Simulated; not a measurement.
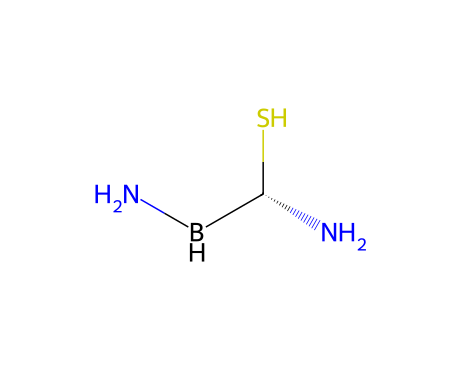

Source: calculation with the program.

Skeletal drawing of a molecule.

Transcribe the drawing into SMILES.

Answer. NB[C@@H](N)S

What is the molecular formula?

Answer. CH7BN2S.

An optimisation with PBE0-D4/def2-TZVP gave a structure of which point group?

Answer. C1.

The PBE0-D4/def2-TZVP relaxation behind this (12 atoms in its input) needed 43 s on 4 threads (processor not recorded). The program was a development build.
